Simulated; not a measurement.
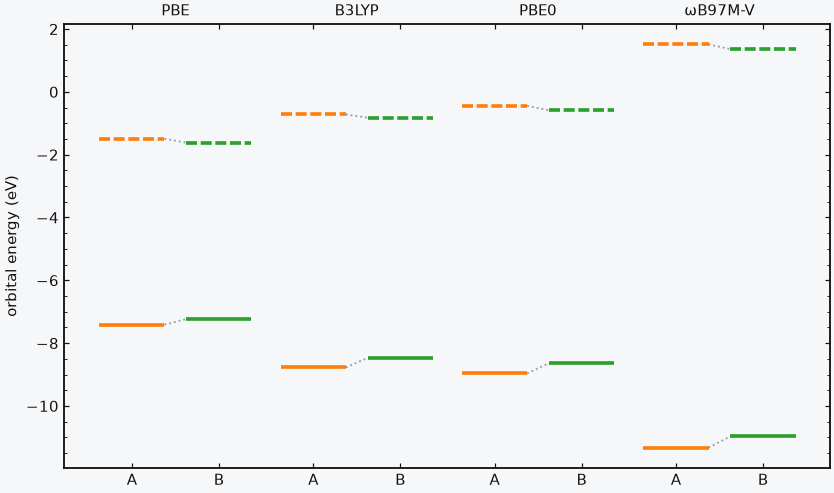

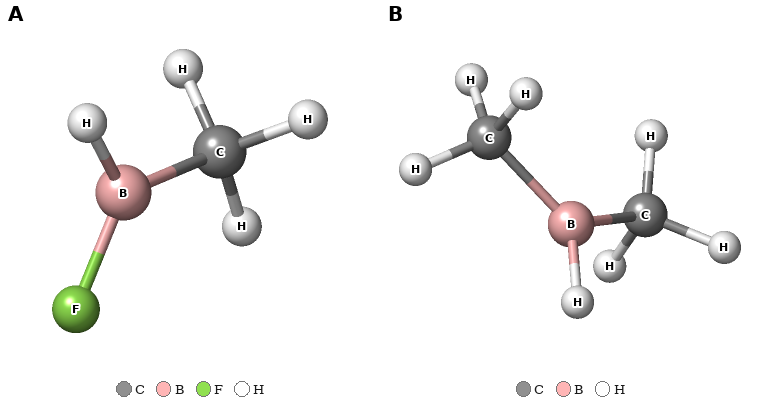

One change: A, CH₄BF (SMILES CBF), becomes B, C₂H₇B (SMILES CBC). F on B is replaced by CH₃. HOMO (solid) and LUMO (dashed) computed in def2-TZVPP at PBE0-D4/def2-TZVP geometries, both minima by their frequencies, gas phase. Empty levels above zero depend strongly on the basis.

**What does the change do to HOMO and LUMO?**

PBE: the HOMO rises by 0.18 eV, the LUMO falls by 0.12 eV, and the separation goes from 5.92 to 5.62 eV. B3LYP: the HOMO rises by 0.30 eV, the LUMO falls by 0.10 eV, and the separation goes from 8.06 to 7.65 eV. PBE0: the HOMO rises by 0.33 eV, the LUMO falls by 0.14 eV, and the separation goes from 8.52 to 8.05 eV. ωB97M-V: the HOMO rises by 0.36 eV, the LUMO falls by 0.15 eV, and the separation goes from 12.84 to 12.33 eV.

**Do the functionals agree on the effect?**

They agree on the direction for both levels; the HOMO shift lies between 0.18 and 0.36 eV and the LUMO shift between −0.15 and −0.10 eV, while the separations themselves differ by up to 6.9 eV between functionals.
